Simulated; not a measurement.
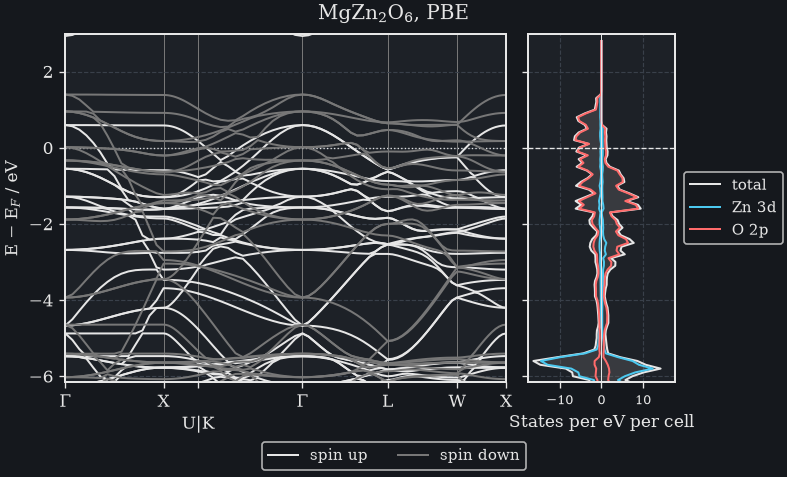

Band structure and density of states. Energies are counted from the Fermi level. The partial curves are projected on Löwdin-orthogonalised atomic shells. Spin-down states are drawn negative.

Q: What lattice type does the k path imply?

A: A face-centred cubic lattice: the path Γ–X–U|K–Γ–L–W–X runs through the special points of its Brillouin zone.

The input:

```
crystal:
  lattice:
    - [0.0, 3.861361998, 3.861361998]
    - [3.861361998, 0.0, 3.861361998]
    - [3.861361998, 3.861361998, 0.0]
  atoms:
    - { symbol: Mg, position: [0.0, 0.0, 0.0] }
    - { symbol: Zn, position: [0.75, 0.75, 0.75] }
    - { symbol: Zn, position: [0.25, 0.25, 0.25] }
    - { symbol: O, position: [0.5, 0.0, 0.0], spin: 0.72 }
    - { symbol: O, position: [0.0, 0.5, 0.0], spin: 0.72 }
    - { symbol: O, position: [0.0, 0.0, 0.5], spin: 0.72 }
    - { symbol: O, position: [0.0, 0.5, 0.5], spin: 0.72 }
    - { symbol: O, position: [0.5, 0.0, 0.5], spin: 0.72 }
    - { symbol: O, position: [0.5, 0.5, 0.0], spin: 0.72 }
basis:
  ecutwfc: 420
kpoints:
  mp_grid: { grid: [8, 8, 8] }
  band_path:
    path:
      - [[0.0, 0.0, 0.0], [0.5, 0.0, 0.5], [0.625, 0.25, 0.625]]
      - [[0.375, 0.375, 0.75], [0.0, 0.0, 0.0], [0.5, 0.5, 0.5], [0.5, 0.25, 0.75], [0.5, 0.0, 0.5]]
    npoints: 14
hamiltonian:
  xc: pbe
scf:
  occupations: { method: gaussian, width: 0.1 }
  n_extra_bands: 22
output:
  forces: true
  stress: true
  eigenvalues: true
  populations: true
  dos: { projected: true, de: 0.02, nscf_kmesh: { grid: [10, 10, 10] } }
  bader: true
  write_density: true
  write_potential: true
  elf: true
  volumetric_format: npy
magnetization:
  spin_polarized: true
checkpoint:
  read: start.run
  write: ck
  compress: false
  write_wavefunctions: false
  write_every: 100000
```

Command:
```bash
dft run input.yaml --threads 1 --pin off --max-ram 2048MiB --backend cpu --events-out ev --progress --plain --runs-dir out
```

Q: Does this material conduct, going by its bands?

A: A metal: bands cross the Fermi level along this path.

Q: Is the cell magnetic? Give the net moment.

A: The two spin channels differ: the cell has a net moment of 4.5 μB, with spin up in the majority.

Q: How spin-polarised are the states at the Fermi level?

A: At the Fermi level spin up gives about 1.3 and spin down about 4.9 states per eV, a polarisation (up − down)/(up + down) of about −0.6.

Q: What is the density of states at the Fermi level?

A: The density of states at the Fermi level is about 6.2 per eV and cell (mean within 0.25 eV), or 0.69 per atom.

The structure is an invented one, so it need not be a known or stable phase.

The run behind this (9 atoms in its input, 2 SCF iterations) took 2.3 min (wall time) on one thread of Arm Neoverse V1, with a peak memory of 0.72 GiB. The host was shared, and the program was a development build.
